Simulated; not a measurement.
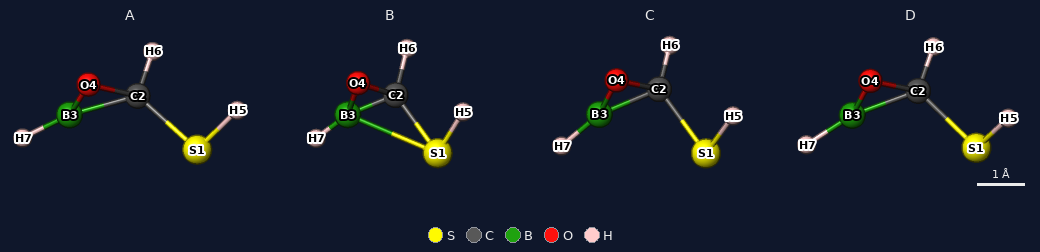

4 geometries from one relaxation of CH3BOS, in shuffled order. The picture is a ball-and-stick view, seen at a tilt.



Method: RKS PBE-D4/def2-SVP. (force threshold 0.03 eV/Å; at most 250 steps)

Question: Order the frames from highest to lowest energy.

Answer: B, C, D, A. They are steps 0, 2, 4, 9, at +199.4 kcal/mol, +21.2 kcal/mol, +2.23 kcal/mol relative to the last. The energy falls by 199.4 kcal/mol in 9 geometry steps. The largest force component goes from 25 to 0.019 eV/Å. The atom that moves furthest after the best rigid fit is H5 (0.75 Å). By element the largest moves are H 0.75 Å, S 0.44 Å, B 0.40 Å, O 0.23 Å, C 0.05 Å. Near-neighbour distances that change, for instance: S1–B3 2.125 → 2.886 Å, C2–B3 1.126 → 1.534 Å, B3–H7 0.927 → 1.204 Å, S1–C2 1.575 → 1.770 Å. Bond angles that change, for instance: C2–S1–H5 76.4° → 98.3°, S1–C2–B3 102.5° → 121.5°, C2–O4–B3 46.6° → 63.7°. The run took 9.5 s on 2 threads of Intel Xeon 6975P-C, on a shared host.
